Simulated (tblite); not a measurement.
Geometry relaxation, with input and output: C$_{4}$H$_{4}$F$_{3}$NO$_{2}$ (charge +1)

The run: geometry relaxation of C$_{4}$H$_{4}$F$_{3}$NO$_{2}$, charge +1, multiplicity 2, SMILES O=CN[CH+][CH]OC(F)(F)F. Method and program: GFN2-xTB geometry optimisation, gas phase (tblite 0.8.0).

It belongs to a series of runs on one base structure; here: electron removed.

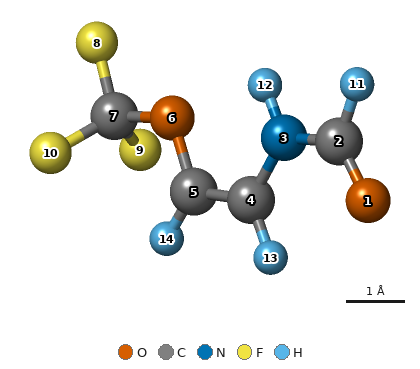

Fig. 1: The starting structure (ball-and-stick view, seen at a tilt; atoms are numbered from 1 in the order of the input). Bond lengths as drawn: C–C 1.42 Å, C–F 1.34 to 1.36 Å, C–H 1.07 to 1.10 Å, C–N 1.36 Å, C–O 1.24 to 1.42 Å and H–N 1.02 Å.

## Input
```
{"job": {"kind": "relax", "xc": "GFN2-xTB", "basis": "xTB"}, "charge": 1, "multiplicity": 2}
O      3.597900    -0.057000     1.032500
C      2.961400    -0.007900    -0.028300
N      1.608200    -0.004800    -0.158300
C      0.728200    -0.029000     0.883900
C     -0.678200    -0.023600     0.670600
O     -1.117100     0.027300    -0.633800
C     -2.532100     0.041000    -0.736800
F     -2.872700     0.092300    -2.031600
F     -3.050200    -1.084400    -0.187700
F     -3.049800     1.117000    -0.102900
H      3.469700     0.019800    -0.999500
H      1.202600     0.031900    -1.094400
H      1.133300    -0.074100     1.907900
H     -1.401800    -0.049000     1.456200
```

The first line tells a small driver script what to run in tblite; the rest is the geometry in Å.

Machine: 1 CPU thread, shared host.

Launch command:
```bash
OMP_NUM_THREADS=1 python <driver script> task.json out
```

## Output
```
step      E/eV     max force
  0    -961.05209    3.722
  1    -961.27596    4.115
  2    -961.37802    1.184
  3    -961.40186    0.455
  4    -961.41047    0.281
  5    -961.41896    0.323
  6    -961.42457    0.209
  7    -961.42859    0.213
  8    -961.43245    0.180
  9    -961.43623    0.197
 10    -961.43942    0.159
 11    -961.44174    0.177
 12    -961.44376    0.175
 13    -961.44620    0.152
 14    -961.44875    0.139
 15    -961.45039    0.082
 16    -961.45117    0.065
 17    -961.45164    0.066
 18    -961.45200    0.062
 19    -961.45223    0.039
 20    -961.45232    0.025
 21    -961.45238    0.022
 22    -961.45243    0.020
 23    -961.45251    0.028
 24    -961.45261    0.029
 25    -961.45274    0.035
 26    -961.45290    0.039
 27    -961.45307    0.037
 28    -961.45323    0.036
 29    -961.45337    0.034
 30    -961.45352    0.040
 31    -961.45364    0.038
 32    -961.45373    0.024
 33    -961.45378    0.021
 34    -961.45383    0.026
 35    -961.45391    0.033
 36    -961.45402    0.033
 37    -961.45412    0.027
 38    -961.45418    0.023
 39    -961.45422    0.022
 40    -961.45425    0.019
 41    -961.45426    0.010
 42    -961.45427    0.006
```

## Trajectory as extended XYZ (Å, eV, eV/Å), 15 of the 43 frames kept, from step=0 to step=42
```
14
Properties=species:S:1:pos:R:3:forces:R:3 step=0 energy=-961.05209
O     3.5979   -0.0570    1.0325   -1.9840   0.1480  -2.5830
C     2.9614   -0.0079   -0.0283    2.7250  -0.1950   2.5280
N     1.6082   -0.0048   -0.1583   -1.7560  -0.0060   1.0560
C     0.7282   -0.0290    0.8839   -0.9300  -0.0550  -0.5710
C    -0.6782   -0.0236    0.6706    1.9430   0.1120  -1.8190
O    -1.1171    0.0273   -0.6338   -1.0760  -0.0150   1.7770
C    -2.5321    0.0410   -0.7368   -0.5310  -0.0640  -0.6240
F    -2.8727    0.0923   -2.0316    0.5660  -0.0640   1.4900
F    -3.0502   -1.0844   -0.1877    0.6050   1.2850  -0.4900
F    -3.0498    1.1170   -0.1029    0.6400  -1.2050  -0.5560
H     3.4697    0.0198   -0.9995    0.1360   0.0400  -0.1040
H     1.2026    0.0319   -1.0944    0.0270  -0.0010  -0.0300
H     1.1333   -0.0741    1.9079   -0.1620   0.0440  -0.5180
H    -1.4018   -0.0490    1.4562   -0.2050  -0.0240   0.4440
14
Properties=species:S:1:pos:R:3:forces:R:3 step=3 energy=-961.40186
O     3.5721   -0.0553    1.0204   -0.3770   0.0200  -0.0950
C     3.0010   -0.0112   -0.0166    0.2210  -0.0460   0.2270
N     1.5765   -0.0046   -0.1402    0.0300   0.0100   0.0920
C     0.7171   -0.0311    0.8751   -0.3230  -0.0260  -0.3200
C    -0.6653   -0.0211    0.6465    0.1820   0.0250  -0.0660
O    -1.1415    0.0277   -0.6000   -0.0790   0.0200   0.1490
C    -2.5418    0.0392   -0.7414    0.0600  -0.0070   0.0440
F    -2.8554    0.0908   -2.0027    0.2680  -0.0120  -0.0010
F    -3.0374   -1.0553   -0.1983   -0.0460  -0.0060   0.0450
F    -3.0354    1.0892   -0.1149   -0.0080  -0.0090   0.0550
H     3.4714    0.0212   -1.0032    0.0460   0.0220  -0.1260
H     1.2039    0.0317   -1.0909   -0.0310  -0.0020   0.0450
H     1.1248   -0.0725    1.8876   -0.1100   0.0190  -0.1820
H    -1.3907   -0.0493    1.4565    0.1680  -0.0070   0.1330
14
Properties=species:S:1:pos:R:3:forces:R:3 step=6 energy=-961.42457
O     3.5463   -0.0545    1.0331    0.0370  -0.0120   0.1560
C     3.0106   -0.0144   -0.0154   -0.1700   0.0260  -0.1190
N     1.5781   -0.0035   -0.1422   -0.0030  -0.0030  -0.1920
C     0.7064   -0.0340    0.8559    0.1730   0.0080   0.0130
C    -0.6668   -0.0190    0.6444   -0.0020  -0.0090   0.0030
O    -1.1495    0.0298   -0.5913    0.0270  -0.0030  -0.0500
C    -2.5385    0.0383   -0.7346   -0.0670   0.0030   0.0030
F    -2.8259    0.0896   -2.0025    0.1090  -0.0040  -0.0120
F    -3.0423   -1.0545   -0.1944   -0.0480  -0.0070   0.0080
F    -3.0367    1.0874   -0.1099   -0.0590   0.0140   0.0170
H     3.4754    0.0231   -1.0118    0.0260  -0.0110   0.1390
H     1.2017    0.0316   -1.0872   -0.0220   0.0060  -0.1570
H     1.1099   -0.0705    1.8642   -0.0280  -0.0050   0.0270
H    -1.3694   -0.0499    1.4696    0.0260  -0.0010   0.1640
14
Properties=species:S:1:pos:R:3:forces:R:3 step=9 energy=-961.43623
O     3.5235   -0.0549    1.0465   -0.1210   0.0030  -0.1560
C     3.0022   -0.0138   -0.0146    0.0320   0.0060   0.1410
N     1.5781   -0.0034   -0.1643   -0.0700  -0.0080  -0.0080
C     0.7132   -0.0344    0.8402   -0.0580   0.0180   0.0140
C    -0.6638   -0.0190    0.6468    0.0320  -0.0130   0.0920
O    -1.1531    0.0304   -0.5858   -0.0310  -0.0180   0.1510
C    -2.5420    0.0383   -0.7292    0.0350   0.0030  -0.0040
F    -2.7940    0.0884   -2.0048   -0.0880   0.0090  -0.0010
F    -3.0521   -1.0538   -0.1918   -0.0160   0.0440  -0.0570
F    -3.0457    1.0868   -0.1057   -0.0330  -0.0390  -0.0730
H     3.4840    0.0229   -0.9999    0.0860  -0.0050   0.0740
H     1.1973    0.0323   -1.1084    0.0220   0.0030  -0.1250
H     1.0995   -0.0700    1.8532    0.1300  -0.0090   0.0280
H    -1.3479   -0.0503    1.4957    0.0820   0.0060  -0.0750
14
Properties=species:S:1:pos:R:3:forces:R:3 step=12 energy=-961.44376
O     3.5007   -0.0554    1.0522   -0.0690   0.0030   0.1050
C     2.9926   -0.0122   -0.0125    0.0030  -0.0150  -0.0720
N     1.5697   -0.0043   -0.1830    0.0290   0.0050   0.0260
C     0.7173   -0.0326    0.8339    0.0110  -0.0070  -0.0050
C    -0.6587   -0.0205    0.6576   -0.0160   0.0100   0.0040
O    -1.1575    0.0287   -0.5688   -0.0070   0.0020  -0.0240
C    -2.5427    0.0386   -0.7271   -0.0280  -0.0050  -0.0040
F    -2.7836    0.0889   -2.0062   -0.0430   0.0080   0.0090
F    -3.0619   -1.0506   -0.1969   -0.0270  -0.0470  -0.0260
F    -3.0570    1.0845   -0.1116   -0.0230   0.0450  -0.0330
H     3.5003    0.0222   -0.9819    0.0480   0.0110  -0.0470
H     1.1980    0.0331   -1.1355    0.0370  -0.0070   0.0930
H     1.1106   -0.0708    1.8478    0.1450   0.0030  -0.0980
H    -1.3285   -0.0501    1.5099   -0.0610  -0.0040   0.0720
14
Properties=species:S:1:pos:R:3:forces:R:3 step=15 energy=-961.45039
O     3.4640   -0.0552    1.0671    0.0630  -0.0030   0.0520
C     2.9882   -0.0132   -0.0134    0.0160   0.0030   0.0210
N     1.5665   -0.0044   -0.1963    0.0530   0.0040  -0.0270
C     0.7211   -0.0321    0.8262    0.0650  -0.0140  -0.0290
C    -0.6575   -0.0205    0.6706   -0.0330   0.0070  -0.0300
O    -1.1648    0.0272   -0.5529   -0.0230   0.0100  -0.0570
C    -2.5482    0.0381   -0.7254   -0.0810   0.0020  -0.0080
F    -2.7813    0.0904   -2.0065    0.0260  -0.0100  -0.0190
F    -3.0753   -1.0532   -0.2067   -0.0070  -0.0060   0.0170
F    -3.0714    1.0876   -0.1234    0.0020   0.0070   0.0330
H     3.5239    0.0232   -0.9708   -0.0520  -0.0010   0.0420
H     1.2039    0.0329   -1.1491   -0.0390  -0.0030   0.0030
H     1.1472   -0.0710    1.8265    0.0600   0.0050  -0.0370
H    -1.3170   -0.0503    1.5320   -0.0470  -0.0010   0.0390
14
Properties=species:S:1:pos:R:3:forces:R:3 step=18 energy=-961.45200
O     3.4638   -0.0554    1.0725    0.0210  -0.0010  -0.0090
C     2.9904   -0.0133   -0.0095    0.0160   0.0020   0.0430
N     1.5695   -0.0041   -0.1991   -0.0210  -0.0010   0.0060
C     0.7237   -0.0331    0.8224   -0.0390   0.0010  -0.0090
C    -0.6587   -0.0200    0.6704    0.0180  -0.0040  -0.0010
O    -1.1683    0.0278   -0.5536   -0.0110   0.0020   0.0280
C    -2.5542    0.0382   -0.7260    0.0240   0.0010   0.0050
F    -2.7808    0.0898   -2.0082   -0.0130  -0.0030   0.0030
F    -3.0785   -1.0540   -0.2070   -0.0210   0.0160   0.0040
F    -3.0738    1.0885   -0.1226   -0.0180  -0.0150   0.0080
H     3.5235    0.0234   -0.9665    0.0020  -0.0010   0.0140
H     1.2019    0.0325   -1.1500    0.0030  -0.0010  -0.0150
H     1.1596   -0.0706    1.8192    0.0080   0.0010  -0.0240
H    -1.3189   -0.0503    1.5358    0.0300   0.0040  -0.0540
14
Properties=species:S:1:pos:R:3:forces:R:3 step=21 energy=-961.45238
O     3.4641   -0.0556    1.0753   -0.0040   0.0000   0.0070
C     2.9912   -0.0130   -0.0064   -0.0040   0.0000  -0.0090
N     1.5691   -0.0041   -0.2008    0.0120  -0.0010   0.0010
C     0.7233   -0.0333    0.8202    0.0100   0.0020  -0.0040
C    -0.6581   -0.0201    0.6702   -0.0010  -0.0010  -0.0130
O    -1.1704    0.0281   -0.5519    0.0020   0.0000  -0.0160
C    -2.5552    0.0384   -0.7253   -0.0090  -0.0010   0.0070
F    -2.7808    0.0894   -2.0081   -0.0080   0.0010   0.0110
F    -3.0819   -1.0530   -0.2069   -0.0100   0.0000   0.0050
F    -3.0769    1.0876   -0.1220   -0.0100   0.0000   0.0030
H     3.5246    0.0234   -0.9628    0.0100   0.0010   0.0040
H     1.2021    0.0323   -1.1525    0.0220  -0.0020   0.0030
H     1.1646   -0.0704    1.8142   -0.0100  -0.0010   0.0010
H    -1.3165   -0.0500    1.5347   -0.0020   0.0010   0.0000
14
Properties=species:S:1:pos:R:3:forces:R:3 step=24 energy=-961.45261
O     3.4636   -0.0557    1.0774   -0.0030   0.0000   0.0070
C     2.9919   -0.0130   -0.0050    0.0200   0.0000   0.0070
N     1.5712   -0.0043   -0.2013    0.0110   0.0000  -0.0120
C     0.7238   -0.0330    0.8180    0.0080  -0.0030  -0.0050
C    -0.6573   -0.0204    0.6674   -0.0060   0.0050  -0.0010
O    -1.1715    0.0283   -0.5537   -0.0230  -0.0030   0.0010
C    -2.5570    0.0383   -0.7234   -0.0280   0.0010  -0.0090
F    -2.7834    0.0894   -2.0058   -0.0140   0.0020  -0.0150
F    -3.0860   -1.0521   -0.2054    0.0170  -0.0080   0.0110
F    -3.0809    1.0868   -0.1207    0.0150   0.0070   0.0110
H     3.5277    0.0238   -0.9599    0.0090   0.0010  -0.0020
H     1.2075    0.0318   -1.1536    0.0070   0.0000  -0.0170
H     1.1648   -0.0706    1.8116   -0.0090   0.0000   0.0180
H    -1.3150   -0.0496    1.5323   -0.0050  -0.0020   0.0050
14
Properties=species:S:1:pos:R:3:forces:R:3 step=27 energy=-961.45307
O     3.4643   -0.0559    1.0836    0.0030   0.0000  -0.0030
C     2.9974   -0.0130   -0.0011    0.0190   0.0000   0.0240
N     1.5779   -0.0049   -0.2032   -0.0160  -0.0020  -0.0010
C     0.7255   -0.0329    0.8124   -0.0260  -0.0050  -0.0120
C    -0.6565   -0.0202    0.6600   -0.0020   0.0050   0.0150
O    -1.1776    0.0283   -0.5582   -0.0040  -0.0010   0.0230
C    -2.5654    0.0384   -0.7209    0.0170   0.0010  -0.0080
F    -2.7937    0.0897   -2.0030   -0.0370  -0.0010  -0.0040
F    -3.0916   -1.0518   -0.1998    0.0210  -0.0050  -0.0030
F    -3.0868    1.0864   -0.1154    0.0230   0.0050  -0.0010
H     3.5360    0.0249   -0.9543    0.0180   0.0010   0.0020
H     1.2211    0.0304   -1.1580   -0.0090   0.0010  -0.0150
H     1.1619   -0.0707    1.8093   -0.0160   0.0030  -0.0180
H    -1.3132   -0.0491    1.5264    0.0110  -0.0020   0.0000
14
Properties=species:S:1:pos:R:3:forces:R:3 step=30 energy=-961.45352
O     3.4638   -0.0561    1.0903    0.0040   0.0000   0.0070
C     3.0033   -0.0129    0.0035   -0.0270   0.0000  -0.0140
N     1.5820   -0.0058   -0.2065    0.0040  -0.0040  -0.0040
C     0.7251   -0.0334    0.8056    0.0050   0.0030  -0.0090
C    -0.6569   -0.0193    0.6558   -0.0090  -0.0040  -0.0110
O    -1.1834    0.0281   -0.5597    0.0250   0.0050  -0.0310
C    -2.5712    0.0385   -0.7196    0.0140  -0.0010   0.0090
F    -2.8072    0.0899   -2.0005   -0.0130  -0.0030   0.0240
F    -3.0937   -1.0524   -0.1957    0.0040   0.0010  -0.0050
F    -3.0887    1.0870   -0.1113    0.0080   0.0000  -0.0020
H     3.5466    0.0260   -0.9480    0.0000   0.0000   0.0260
H     1.2318    0.0293   -1.1645   -0.0080   0.0000   0.0140
H     1.1577   -0.0704    1.8043   -0.0040   0.0010  -0.0230
H    -1.3099   -0.0490    1.5241   -0.0030   0.0000   0.0200
14
Properties=species:S:1:pos:R:3:forces:R:3 step=33 energy=-961.45378
O     3.4638   -0.0562    1.0943   -0.0200   0.0000   0.0050
C     3.0051   -0.0128    0.0066   -0.0060  -0.0010   0.0020
N     1.5848   -0.0069   -0.2086   -0.0030  -0.0030  -0.0020
C     0.7245   -0.0333    0.8003    0.0030   0.0030   0.0040
C    -0.6577   -0.0192    0.6518    0.0040  -0.0020  -0.0110
O    -1.1848    0.0286   -0.5636   -0.0020   0.0010  -0.0090
C    -2.5732    0.0385   -0.7179   -0.0040   0.0000  -0.0010
F    -2.8174    0.0897   -1.9969    0.0020   0.0000  -0.0030
F    -3.0942   -1.0526   -0.1931    0.0110   0.0000   0.0120
F    -3.0887    1.0873   -0.1083    0.0110   0.0000   0.0120
H     3.5530    0.0267   -0.9416   -0.0030   0.0020   0.0020
H     1.2374    0.0286   -1.1672   -0.0060  -0.0010  -0.0020
H     1.1546   -0.0701    1.7991    0.0110   0.0000   0.0080
H    -1.3079   -0.0488    1.5233    0.0030   0.0010  -0.0160
14
Properties=species:S:1:pos:R:3:forces:R:3 step=36 energy=-961.45402
O     3.4596   -0.0562    1.0993   -0.0230  -0.0010  -0.0010
C     3.0048   -0.0129    0.0095    0.0220   0.0010   0.0250
N     1.5867   -0.0085   -0.2108   -0.0140   0.0010   0.0000
C     0.7246   -0.0327    0.7965   -0.0140  -0.0080   0.0010
C    -0.6573   -0.0196    0.6448    0.0160   0.0100   0.0120
O    -1.1856    0.0294   -0.5703    0.0000  -0.0060   0.0280
C    -2.5753    0.0386   -0.7164    0.0160   0.0010  -0.0030
F    -2.8267    0.0896   -1.9937   -0.0080   0.0030  -0.0050
F    -3.0921   -1.0527   -0.1877    0.0080   0.0030   0.0070
F    -3.0861    1.0873   -0.1026    0.0030  -0.0030   0.0040
H     3.5576    0.0278   -0.9351    0.0030   0.0020  -0.0170
H     1.2411    0.0278   -1.1696   -0.0060  -0.0020  -0.0160
H     1.1541   -0.0697    1.7959    0.0000   0.0020   0.0000
H    -1.3060   -0.0485    1.5181   -0.0020  -0.0020  -0.0330
14
Properties=species:S:1:pos:R:3:forces:R:3 step=39 energy=-961.45422
O     3.4526   -0.0564    1.1050    0.0010  -0.0010   0.0040
C     3.0051   -0.0129    0.0125   -0.0010   0.0020  -0.0050
N     1.5871   -0.0099   -0.2137    0.0070   0.0020  -0.0070
C     0.7246   -0.0329    0.7931    0.0080  -0.0040  -0.0050
C    -0.6563   -0.0191    0.6404   -0.0020   0.0050   0.0040
O    -1.1856    0.0295   -0.5739    0.0090  -0.0020  -0.0030
C    -2.5756    0.0388   -0.7153    0.0050   0.0000   0.0070
F    -2.8350    0.0898   -1.9910    0.0050   0.0010   0.0100
F    -3.0887   -1.0526   -0.1828   -0.0010   0.0020   0.0000
F    -3.0829    1.0873   -0.0978   -0.0040  -0.0010  -0.0020
H     3.5619    0.0291   -0.9303   -0.0020   0.0020   0.0020
H     1.2429    0.0268   -1.1734    0.0010  -0.0040  -0.0030
H     1.1542   -0.0692    1.7927   -0.0040   0.0010  -0.0040
H    -1.3048   -0.0486    1.5123   -0.0220  -0.0020   0.0010
14
Properties=species:S:1:pos:R:3:forces:R:3 step=42 energy=-961.45427
O     3.4516   -0.0565    1.1061    0.0020   0.0000  -0.0030
C     3.0054   -0.0127    0.0131   -0.0040   0.0000  -0.0030
N     1.5876   -0.0100   -0.2146   -0.0020  -0.0010   0.0010
C     0.7249   -0.0334    0.7920   -0.0040   0.0030   0.0010
C    -0.6561   -0.0185    0.6399   -0.0040  -0.0040  -0.0010
O    -1.1850    0.0294   -0.5747   -0.0030   0.0020  -0.0010
C    -2.5751    0.0388   -0.7144   -0.0020   0.0000   0.0010
F    -2.8362    0.0900   -1.9896    0.0060   0.0000  -0.0010
F    -3.0881   -1.0525   -0.1816    0.0030  -0.0010   0.0020
F    -3.0826    1.0871   -0.0969    0.0030   0.0020   0.0030
H     3.5625    0.0295   -0.9294    0.0040   0.0020   0.0030
H     1.2435    0.0261   -1.1744    0.0040  -0.0030  -0.0010
H     1.1538   -0.0690    1.7919    0.0020  -0.0010  -0.0010
H    -1.3070   -0.0488    1.5104   -0.0040   0.0010   0.0000
```

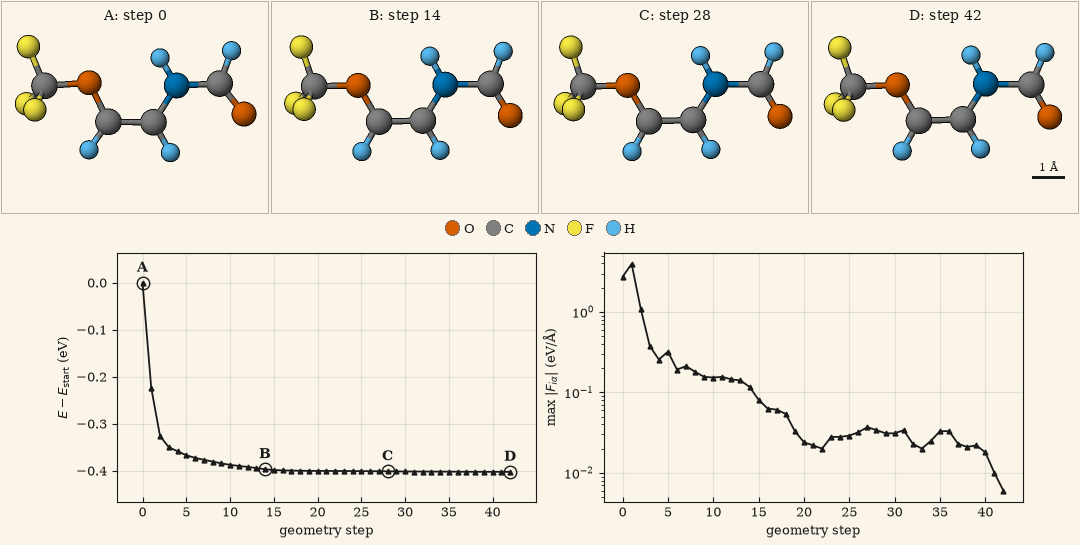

Fig. 2: Frames of the relaxation (ball-and-stick view, seen on its broad side) above the curves, on which the letters mark them (steps are counted from 0).

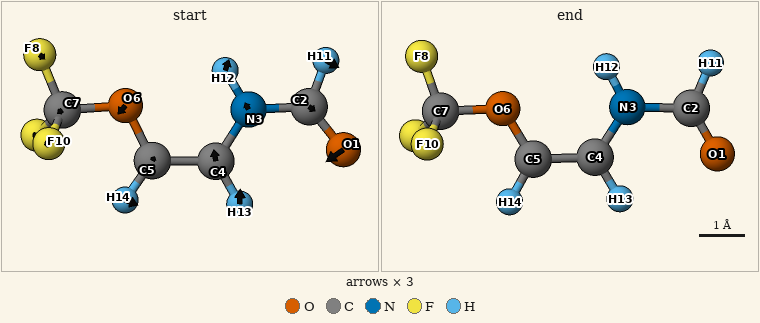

Fig. 3: Before (left) and after (right) the relaxation, at one scale (ball-and-stick view, seen on its broad side). The black arrows give the displacements, magnified 3 times. O1 moves most after the best rigid fit: 0.16 Å. Largest moves by element: O 0.16 Å, H 0.12 Å, C 0.09 Å, N 0.06 Å, F 0.06 Å. Among the contacts that change: C2–N3 1.359 → 1.436 Å, O1–C2 1.238 → 1.181 Å, C5–O6 1.377 → 1.326 Å, N3–C4 1.364 → 1.326 Å. Among the angles that change: C5–O6–C7 112.8° → 119.3°, O1–C2–H11 121.4° → 127.2°, O1–C2–N3 126.4° → 121.3°. The energy falls by 0.402 eV in 42 geometry steps. Largest force component: 2.7 eV/Å at the start, 0.006 eV/Å at the end. (Atoms are counted from 1 in the order of the input.)

## Key numbers

```json
{"quantity": "outcome", "value": "converged"}
{"quantity": "total energy", "value": "−961.4543 eV"}
{"quantity": "peak memory", "value": "0.17 GiB"}
```

Timing: the GFN2-xTB geometry optimisation behind this (14 atoms in its input) took 0.25 s of wall time on one thread of Arm Neoverse V1. The machine was shared with other jobs, which can slow a run.
